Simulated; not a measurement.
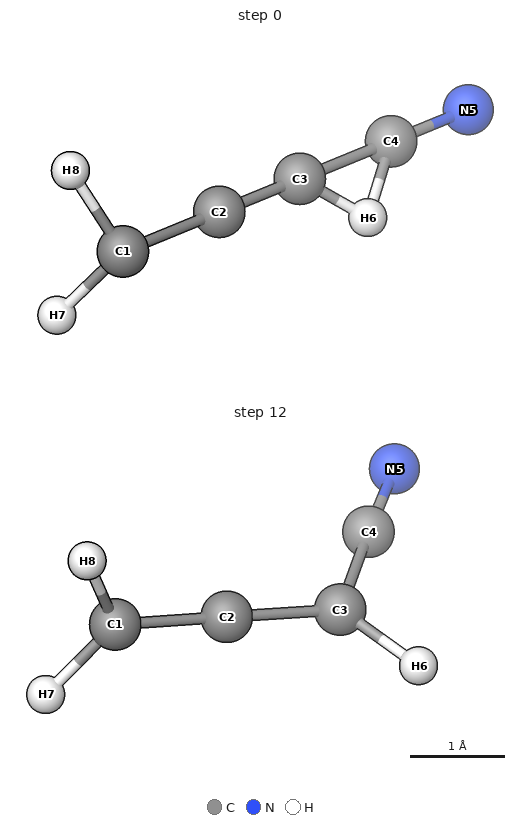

The structure of C4H3N before (top) and after (bottom) a relaxation, at one scale.

The picture is a ball-and-stick view, seen from a free direction.



Theory: RKS PBE-D4/def2-SVP.

The input:
```yaml
crystal:
  periodic: [false, false, false]
  atoms:
    - {symbol: C, position_ang: [-0.530351, -0.828730, 1.152093]}
    - {symbol: C, position_ang: [-0.025783, -0.039486, 0.055119]}
    - {symbol: C, position_ang: [0.395977, 0.619666, -0.861116]}
    - {symbol: C, position_ang: [0.874703, 1.366947, -1.900276]}
    - {symbol: N, position_ang: [1.279559, 1.998606, -2.778819]}
    - {symbol: H, position_ang: [1.074559, 1.156887, -0.880702]}
    - {symbol: H, position_ang: [0.041197, -1.754388, 1.254126]}
    - {symbol: H, position_ang: [-1.578952, -1.088629, 0.988319]}
basis:
  gaussian: {orbitals: def2-SVP}
hamiltonian: {xc: pbe, dispersion: d4}
relax: {f_tol: 0.03, max_steps: 250}
```

Run as
```bash
dft run in.yaml --threads 2 --pin off --events-out ev --progress --plain --max-ram 4352MiB
```

### What changed between the two?

H6 moves most after the best rigid fit: 1.13 Å. Largest moves by element: H 1.13 Å, N 0.92 Å, C 0.59 Å. Among the contacts that change: C4–H6 1.060 → 2.168 Å, C3–H6 0.866 → 1.107 Å, C1–C2 1.443 → 1.310 Å, C2–C3 1.205 → 1.329 Å. Bonds break, among them: C4–H6 (1.06 → 2.17 Å). Among the angles between lasting bonds that change: C4–C3–H6 50.9° → 116.8°, C2–C3–C4 180.0° → 123.4°, C2–C1–H7 110.6° → 121.3°. The energy falls by 713.9 kJ/mol in 12 geometry steps. The largest force component goes from 16 to 0.017 eV/Å.

Cost: the run behind this (8 atoms in its input) needed 26 s of wall time on 2 threads of Intel Xeon Platinum 8259CL. The host was shared, so the time is rough. The program was a development build.
